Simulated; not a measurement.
# Run report: GaHO₂, single-point calculation

- system: GaHO₂
- method: CAM-B3LYP/def2-TZVPP, RKS

The geometry was optimised with PBE0/def2-SVP.

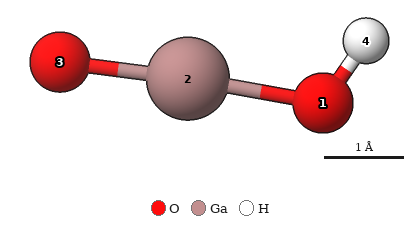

Fig. 1: The structure (ball-and-stick view, seen on its broad side; atoms are numbered from 1 in the order of the input). Sticks mark near contacts. Bond lengths as drawn: Ga–O 1.64 to 1.75 Å and H–O 0.96 Å.

The input:
```yaml
crystal:
  periodic: [false, false, false]
  atoms:
    - {symbol: O, position_ang: [-0.433017, 0.020530, -1.468414]}
    - {symbol: Ga, position_ang: [0.008384, -0.139461, 0.218578]}
    - {symbol: O, position_ang: [0.462357, -0.219555, 1.796857]}
    - {symbol: H, position_ang: [-0.969223, -0.703414, -1.813221]}
basis:
  gaussian: {orbitals: def2-TZVPP}
hamiltonian: {xc: {name: CAM-B3LYP}}
```

Hardware: 1 thread of Arm Neoverse N1, 24 GiB of memory available, shared host.

Launch command:
```bash
dft run in.yaml --threads 1 --pin off --max-ram 3480MiB --events-out events.jsonl --progress --plain --runs-dir runs
```

Output:
```
Functional definition: CAM-B3LYP
  name "CAM-B3LYP"
  parameter alpha = 0.19
  parameter beta = 0.46
  parameter omega = 0.33/bohr
  parameter ac = 0.81
  exchange = (1 - alpha - beta)*b88_x + beta*b88_x_sr(omega) + alpha*exact_x + beta*exact_x_lr(omega)
  correlation = (1 - ac)*vwn5_c + ac*lyp_c
764 factors; their error is unknown
164 factors; integrals over basis functions are off by at most 3.0e-5 eV
mean field evaluation 1: about -56478.8683 eV, gradient 8.7e1 eV
mean field evaluation 2: about -56405.1293 eV, gradient 1.9e2 eV
mean field evaluation 4: about -56491.4745 eV, gradient 1.3e1 eV
mean field evaluation 8: about -56491.7191 eV, gradient 4.4e-2 eV
mean field evaluation 16: about -56491.8648 eV, gradient 4.1e-5 eV
mean field -56491.86475533 eV, -2076.0377381971 hartree, gradient 4.1e-5 eV, S^2 0.000000; 0 other end points of the search recorded, 0 dependent functions left out
reference -56491.86485272 eV, -2076.0377417761 hartree; 24, 24 occupied and 100, 100 virtual orbitals, 764 factors
Total energy: -56491.86485272 eV, -2076.0377417761 hartree
```

Results in brief:

| quantity | value |
| --- | --- |
| outcome | converged |
| total energy | −2076.037742 hartree |
| basis functions | 124 |
| SCF solution under orbital rotations | stable |
| wall time | 4.5 s |
| peak memory | 0.22 GiB |
